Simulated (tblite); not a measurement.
# Geometry relaxation, with input and output: CH₁₁NSi₃

The run: geometry relaxation of CH₁₁NSi₃, SMILES CN[SiH2][SiH2][SiH3]. Method and program: GFN2-xTB geometry optimisation, gas phase (tblite 0.8.0).

It belongs to a series of runs on one base structure; here: constitutional isomer.

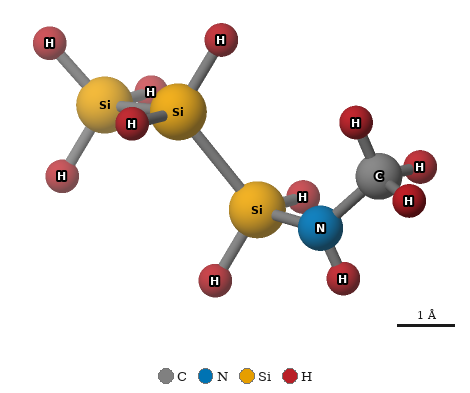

The structure as given in the input (ball-and-stick view, seen at a tilt). Bond lengths as drawn: C–H 1.10 Å, C–N 1.46 Å, H–N 1.00 Å, H–Si 1.48 to 1.51 Å, N–Si 1.72 Å and Si–Si 2.28 to 2.29 Å.

Results in brief

- outcome: converged
- total energy: −431.2169 eV
- hardware: 1 CPU thread, shared host
- wall time: 1.3 s
- peak memory: 0.18 GiB

Input
```
{"job": {"kind": "relax", "xc": "GFN2-xTB", "basis": "xTB"}, "charge": 0, "multiplicity": 1}
C     -2.776000    -0.278000     0.372700
N     -1.967400     0.710800    -0.329000
Si    -0.359700     0.430100    -0.865300
Si     1.156600     0.048500     0.798800
Si     3.136400    -0.284500    -0.301100
H     -3.002700    -1.141800    -0.265200
H     -3.739800     0.182900     0.649200
H     -2.301800    -0.617900     1.300800
H     -2.497400     1.084400    -1.093100
H     -0.455800    -0.716800    -1.794700
H     -0.003300     1.634000    -1.652400
H      1.254900     1.192800     1.750200
H      0.781000    -1.169800     1.608000
H      3.503400     0.922900    -1.101600
H      4.237600    -0.552500     0.651800
H      3.026200    -1.436200    -1.227200
```

The first line tells a small driver script what to run in tblite; the rest is the geometry in Å.

Launched with:
```bash
OMP_NUM_THREADS=1 python <driver script> task.json out
```

What the program printed
```
step      E/eV     max force
  0    -430.98836    0.588
  1    -431.02002    0.389
  2    -431.04813    0.309
  3    -431.06284    0.423
  4    -431.09245    0.431
  5    -431.10959    0.284
  6    -431.12085    0.226
  7    -431.13048    0.321
  8    -431.13905    0.279
  9    -431.14337    0.155
 10    -431.14584    0.124
 11    -431.14766    0.149
 12    -431.14963    0.175
 13    -431.15133    0.134
 14    -431.15242    0.078
 15    -431.15328    0.082
 16    -431.15448    0.119
 17    -431.15606    0.128
 18    -431.15758    0.104
 19    -431.15863    0.105
 20    -431.15949    0.083
 21    -431.16075    0.137
 22    -431.16305    0.181
 23    -431.16648    0.190
 24    -431.17001    0.153
 25    -431.17263    0.110
 26    -431.17453    0.117
 27    -431.17623    0.117
 28    -431.17829    0.135
 29    -431.18050    0.107
 30    -431.18272    0.131
 31    -431.18526    0.129
 32    -431.18821    0.139
 33    -431.19093    0.130
 34    -431.19313    0.118
 35    -431.19506    0.118
 36    -431.19695    0.106
 37    -431.19885    0.122
 38    -431.20038    0.085
 39    -431.20134    0.091
 40    -431.20179    0.086
 41    -431.20255    0.072
 42    -431.20306    0.046
 43    -431.20352    0.053
 44    -431.20380    0.057
 45    -431.20410    0.039
 46    -431.20435    0.037
 47    -431.20457    0.035
 48    -431.20474    0.030
 49    -431.20488    0.026
 50    -431.20497    0.019
 51    -431.20504    0.020
 52    -431.20508    0.015
 53    -431.20511    0.020
 54    -431.20516    0.018
 55    -431.20520    0.026
 56    -431.20525    0.023
 57    -431.20528    0.013
 58    -431.20530    0.013
 59    -431.20533    0.014
 60    -431.20537    0.025
 61    -431.20544    0.028
 62    -431.20552    0.019
 63    -431.20557    0.018
 64    -431.20561    0.016
 65    -431.20565    0.020
 66    -431.20570    0.019
 67    -431.20574    0.017
 68    -431.20578    0.019
 69    -431.20581    0.018
 70    -431.20585    0.023
 71    -431.20590    0.022
 72    -431.20594    0.015
 73    -431.20597    0.017
 74    -431.20599    0.017
 75    -431.20602    0.017
 76    -431.20606    0.017
 77    -431.20608    0.012
 78    -431.20610    0.014
 79    -431.20611    0.014
 80    -431.20614    0.018
 81    -431.20618    0.025
 82    -431.20624    0.026
 83    -431.20631    0.023
 84    -431.20636    0.023
 85    -431.20643    0.021
 86    -431.20655    0.034
 87    -431.20673    0.044
 88    -431.20695    0.036
 89    -431.20714    0.035
 90    -431.20731    0.037
 91    -431.20753    0.045
 92    -431.20790    0.069
 93    -431.20833    0.073
 94    -431.20863    0.045
 95    -431.20878    0.025
 96    -431.20886    0.025
 97    -431.20897    0.034
 98    -431.20912    0.031
 99    -431.20944    0.025
100    -431.20953    0.024
101    -431.20964    0.019
102    -431.20971    0.018
103    -431.20976    0.017
104    -431.20982    0.020
105    -431.20992    0.022
106    -431.21011    0.042
107    -431.21037    0.053
108    -431.21076    0.046
109    -431.21113    0.028
110    -431.21124    0.026
111    -431.21137    0.029
112    -431.21160    0.046
113    -431.21192    0.050
114    -431.21221    0.036
115    -431.21237    0.025
116    -431.21246    0.023
117    -431.21255    0.024
118    -431.21271    0.038
119    -431.21295    0.045
120    -431.21323    0.045
121    -431.21345    0.058
122    -431.21364    0.037
123    -431.21379    0.034
124    -431.21395    0.024
125    -431.21404    0.019
126    -431.21411    0.018
127    -431.21416    0.019
128    -431.21420    0.020
129    -431.21424    0.020
130    -431.21430    0.018
131    -431.21437    0.024
132    -431.21446    0.028
133    -431.21456    0.039
134    -431.21464    0.038
135    -431.21471    0.027
136    -431.21476    0.017
137    -431.21480    0.014
138    -431.21483    0.017
139    -431.21486    0.017
140    -431.21491    0.024
141    -431.21497    0.033
142    -431.21504    0.038
143    -431.21511    0.029
144    -431.21515    0.015
145    -431.21518    0.012
146    -431.21521    0.016
147    -431.21525    0.018
148    -431.21530    0.022
149    -431.21535    0.021
150    -431.21540    0.020
151    -431.21545    0.025
152    -431.21554    0.030
153    -431.21566    0.027
154    -431.21580    0.023
155    -431.21590    0.023
156    -431.21597    0.023
157    -431.21605    0.025
158    -431.21615    0.030
159    -431.21626    0.029
160    -431.21634    0.021
161    -431.21640    0.017
162    -431.21644    0.015
163    -431.21648    0.021
164    -431.21652    0.020
165    -431.21657    0.016
166    -431.21661    0.013
167    -431.21665    0.013
168    -431.21670    0.017
169    -431.21674    0.022
170    -431.21677    0.025
171    -431.21681    0.024
172    -431.21683    0.016
173    -431.21685    0.013
174    -431.21686    0.011
175    -431.21687    0.006
```

Trajectory as extended XYZ (Å, eV, eV/Å), 7 of the 176 frames kept, from step=0 to step=175
```
16
Properties=species:S:1:pos:R:3:forces:R:3 step=0 energy=-430.98836
C    -2.7760   -0.2780    0.3727   -0.3250   0.3370  -0.0100
N    -1.9674    0.7108   -0.3290   -0.2640  -0.1590   0.4670
Si   -0.3597    0.4301   -0.8653    0.0750  -0.1130  -0.2370
Si    1.1566    0.0485    0.7988   -0.2150  -0.1810   0.5160
Si    3.1364   -0.2845   -0.3011    0.4560   0.0570  -0.0640
H    -3.0027   -1.1418   -0.2652    0.1010  -0.0560   0.1500
H    -3.7398    0.1829    0.6492    0.3040  -0.1050  -0.0520
H    -2.3018   -0.6179    1.3008    0.1360   0.1410  -0.3930
H    -2.4974    1.0844   -1.0931   -0.4820   0.2930  -0.1160
H    -0.4558   -0.7168   -1.7947    0.2770  -0.0040  -0.1450
H    -0.0033    1.6340   -1.6524   -0.1830  -0.2080   0.0840
H     1.2549    1.1928    1.7502   -0.0520  -0.3580  -0.1070
H     0.7810   -1.1698    1.6080    0.1620   0.5120  -0.1570
H     3.5034    0.9229   -1.1016   -0.0390  -0.4480   0.2210
H     4.2376   -0.5525    0.6518   -0.0910   0.0290  -0.3160
H     3.0262   -1.4362   -1.2272    0.1400   0.2630   0.1590
16
Properties=species:S:1:pos:R:3:forces:R:3 step=29 energy=-431.18050
C    -2.7584   -0.2632    0.4183    0.0320  -0.0510   0.0110
N    -2.0248    0.6790   -0.3894   -0.0640   0.0600   0.0190
Si   -0.4385    0.4184   -1.0106   -0.0410   0.0180   0.0870
Si    1.0973    0.0356    0.6758    0.0370  -0.0390   0.0160
Si    3.2148   -0.3226   -0.1874   -0.0270   0.0240  -0.0360
H    -3.1109   -1.1200   -0.1669   -0.0610  -0.0470   0.0270
H    -3.6236    0.2193    0.8799    0.0690  -0.0040  -0.0300
H    -2.1099   -0.6355    1.2078    0.0600  -0.0290   0.0350
H    -2.6581    1.1977   -0.9776   -0.0100   0.0610  -0.0850
H    -0.3417   -0.6821   -1.9890   -0.0470  -0.0570  -0.0770
H    -0.2439    1.6578   -1.7643    0.0520   0.0480  -0.0330
H     1.1204    1.1380    1.6527    0.0100  -0.0250   0.0130
H     0.7210   -1.1310    1.4991   -0.0160   0.0130   0.0270
H     3.6068    0.8540   -0.9704    0.0600  -0.0130  -0.0160
H     4.3193   -0.5784    0.7420   -0.0620   0.0180   0.0220
H     3.2225   -1.4580   -1.1181    0.0100   0.0230   0.0200
16
Properties=species:S:1:pos:R:3:forces:R:3 step=58 energy=-431.20530
C    -2.6893   -0.2656    0.4690    0.0020   0.0020   0.0020
N    -2.0514    0.6748   -0.4189    0.0040  -0.0010   0.0040
Si   -0.4905    0.4366   -1.1073   -0.0050  -0.0010  -0.0120
Si    1.0550    0.0228    0.5656   -0.0040   0.0000   0.0000
Si    3.2261   -0.3157   -0.1500    0.0000  -0.0010  -0.0030
H    -3.1958   -1.0773   -0.0674    0.0020  -0.0010   0.0020
H    -3.4273    0.2445    1.0918   -0.0020   0.0070   0.0000
H    -1.9357   -0.7056    1.1193    0.0050   0.0000  -0.0030
H    -2.7326    1.1758   -0.9705    0.0050  -0.0050   0.0020
H    -0.4549   -0.6326   -2.1310    0.0000  -0.0060   0.0000
H    -0.2880    1.6967   -1.8297    0.0050   0.0070  -0.0040
H     1.0463    1.1070    1.5636   -0.0050  -0.0040   0.0110
H     0.6611   -1.1501    1.3738   -0.0050  -0.0040   0.0030
H     3.7449    0.8260   -0.9095   -0.0020  -0.0060   0.0040
H     4.1809   -0.5484    0.9364    0.0030   0.0070  -0.0030
H     3.3435   -1.4799   -1.0333   -0.0030   0.0050  -0.0030
16
Properties=species:S:1:pos:R:3:forces:R:3 step=88 energy=-431.20695
C    -2.6681   -0.2279    0.4943    0.0050   0.0110  -0.0160
N    -2.0384    0.6717   -0.4415   -0.0100  -0.0010  -0.0090
Si   -0.4828    0.4151   -1.1345   -0.0190  -0.0230   0.0030
Si    1.0291   -0.0315    0.5580    0.0140   0.0040   0.0130
Si    3.2145   -0.2901   -0.1408   -0.0070   0.0050  -0.0350
H    -3.2072   -1.0446    0.0000    0.0080  -0.0140  -0.0180
H    -3.3786    0.3168    1.1192   -0.0080   0.0220   0.0150
H    -1.9063   -0.6629    1.1379    0.0090   0.0050  -0.0030
H    -2.7278    1.1545   -0.9996    0.0180  -0.0010  -0.0030
H    -0.4497   -0.6546   -2.1589   -0.0160   0.0000   0.0080
H    -0.2489    1.6679   -1.8610   -0.0180   0.0060   0.0120
H     0.9789    1.0042    1.6055   -0.0110  -0.0070   0.0040
H     0.6408   -1.2471    1.3041    0.0050  -0.0020   0.0000
H     3.6920    0.8721   -0.8971   -0.0020  -0.0110   0.0020
H     4.1759   -0.4873    0.9440    0.0230  -0.0050   0.0230
H     3.3690   -1.4474   -1.0278    0.0090   0.0090   0.0030
16
Properties=species:S:1:pos:R:3:forces:R:3 step=117 energy=-431.21255
C    -2.6666   -0.0966    0.5468    0.0040  -0.0010   0.0070
N    -2.0224    0.7004   -0.4678    0.0170   0.0070  -0.0020
Si   -0.4981    0.3122   -1.1698    0.0020   0.0040   0.0050
Si    1.0119   -0.2107    0.5067   -0.0070  -0.0030  -0.0110
Si    3.2374   -0.1988   -0.1167    0.0120   0.0160  -0.0140
H    -3.2285   -0.9416    0.1310   -0.0050   0.0030  -0.0050
H    -3.3559    0.5200    1.1284    0.0030  -0.0020  -0.0050
H    -1.9062   -0.4923    1.2182   -0.0040   0.0000   0.0010
H    -2.7010    1.1616   -1.0567    0.0090   0.0030   0.0150
H    -0.5759   -0.7782   -2.1671    0.0090  -0.0160  -0.0060
H    -0.1864    1.5295   -1.9274   -0.0050   0.0010   0.0000
H     0.8283    0.6575    1.6848   -0.0020  -0.0110  -0.0050
H     0.7050   -1.5504    1.0527   -0.0020   0.0130   0.0130
H     3.6116    1.0126   -0.8546   -0.0220  -0.0070   0.0000
H     4.1896   -0.2898    0.9931   -0.0170  -0.0060   0.0130
H     3.5496   -1.3265   -0.9996    0.0080   0.0010  -0.0060
16
Properties=species:S:1:pos:R:3:forces:R:3 step=146 energy=-431.21521
C    -2.6497   -0.0292    0.5683   -0.0040   0.0000   0.0010
N    -1.9778    0.7330   -0.4553   -0.0020  -0.0010   0.0030
Si   -0.5084    0.2303   -1.1999    0.0100   0.0030   0.0030
Si    0.9994   -0.3256    0.4657    0.0080  -0.0120  -0.0060
Si    3.2321   -0.1460   -0.1024   -0.0060   0.0070   0.0050
H    -3.2445   -0.8564    0.1623   -0.0060   0.0030  -0.0050
H    -3.3136    0.6184    1.1444    0.0010   0.0060   0.0050
H    -1.9033   -0.4473    1.2422   -0.0020  -0.0050  -0.0040
H    -2.6378    1.2403   -1.0263   -0.0050   0.0020   0.0020
H    -0.6845   -0.8782   -2.1646    0.0080  -0.0080   0.0020
H    -0.1486    1.4073   -1.9986   -0.0020  -0.0010   0.0000
H     0.7551    0.4618    1.6883   -0.0020   0.0070   0.0050
H     0.7412   -1.7026    0.9377    0.0040  -0.0010  -0.0030
H     3.5108    1.1025   -0.8192    0.0060  -0.0010  -0.0020
H     4.1461   -0.1690    1.0423   -0.0020   0.0030   0.0010
H     3.6757   -1.2303   -0.9829   -0.0070  -0.0020  -0.0060
16
Properties=species:S:1:pos:R:3:forces:R:3 step=175 energy=-431.21687
C    -2.6641    0.0160    0.5690   -0.0010   0.0000   0.0030
N    -1.9464    0.7406   -0.4504   -0.0030  -0.0020   0.0000
Si   -0.5114    0.1567   -1.2020   -0.0010   0.0000   0.0030
Si    1.0069   -0.3970    0.4547    0.0020  -0.0040   0.0040
Si    3.2306   -0.0898   -0.0927   -0.0010   0.0020  -0.0050
H    -3.3597   -0.7231    0.1534    0.0020   0.0010   0.0000
H    -3.2336    0.7083    1.1934    0.0010   0.0000  -0.0020
H    -1.9475   -0.5090    1.1988   -0.0010  -0.0010  -0.0010
H    -2.5720    1.3038   -1.0074    0.0000   0.0010  -0.0010
H    -0.7425   -0.9739   -2.1288    0.0000   0.0000   0.0000
H    -0.1209    1.2956   -2.0405    0.0000   0.0000  -0.0020
H     0.7176    0.3269    1.7071    0.0000   0.0000  -0.0010
H     0.8137   -1.8034    0.8671   -0.0020   0.0040  -0.0020
H     3.4536    1.1750   -0.8007   -0.0010  -0.0040   0.0000
H     4.1366   -0.0717    1.0581    0.0030  -0.0010   0.0040
H     3.7315   -1.1461   -0.9772    0.0000   0.0040   0.0000
```

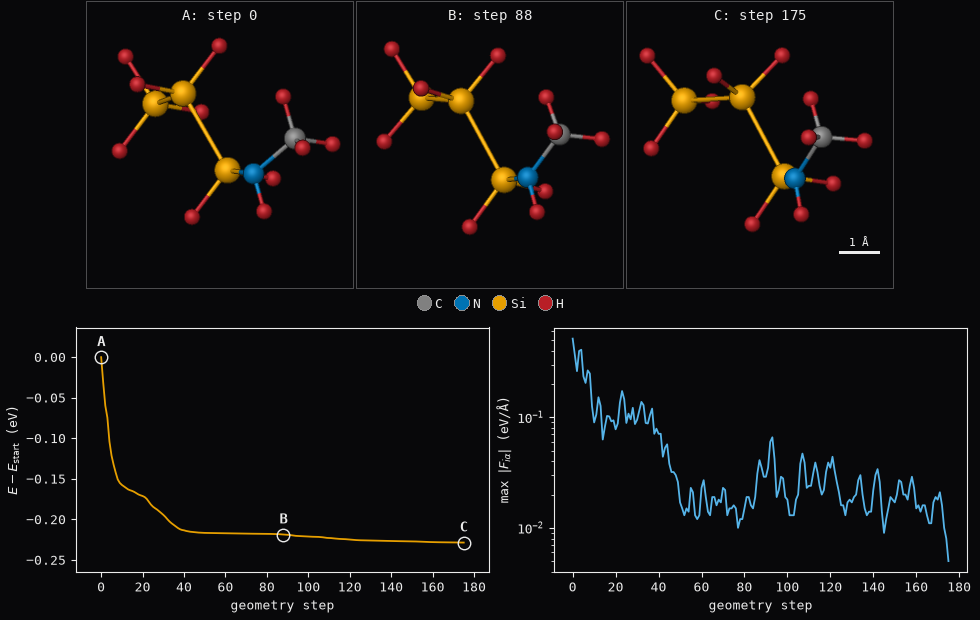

Frames of the relaxation (ball-and-stick view, seen at a tilt) above the curves, on which the letters mark them (steps are counted from 0).

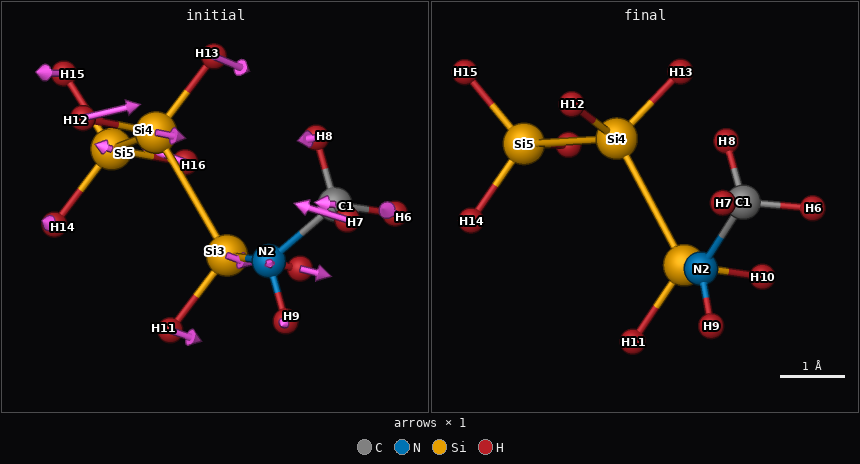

Before (left) and after (right) the relaxation, at one scale (ball-and-stick view, seen at a tilt). The pink arrows give the displacements, at true length. The largest move after the best rigid fit is that of H12, 0.95 Å. Largest moves by element: H 0.95 Å, Si 0.55 Å, C 0.38 Å, N 0.15 Å. Distances before and after: Si4–H13 1.510 → 1.478 Å, Si3–Si4 2.283 → 2.314 Å, Si5–H14 1.494 → 1.467 Å, Si4–Si5 2.289 → 2.311 Å. Among the angles that change: Si3–Si4–Si5 104.4° → 115.5°, Si3–N2–H9 108.5° → 117.7°, N2–Si3–H10 105.2° → 113.7°. The energy falls by 0.229 eV in 175 geometry steps. The largest force component goes from 0.52 to 0.005 eV/Å. (Atoms are counted from 1 in the order of the input.)

Hardware used: one thread of Arm Neoverse V1. The machine was shared with other jobs.
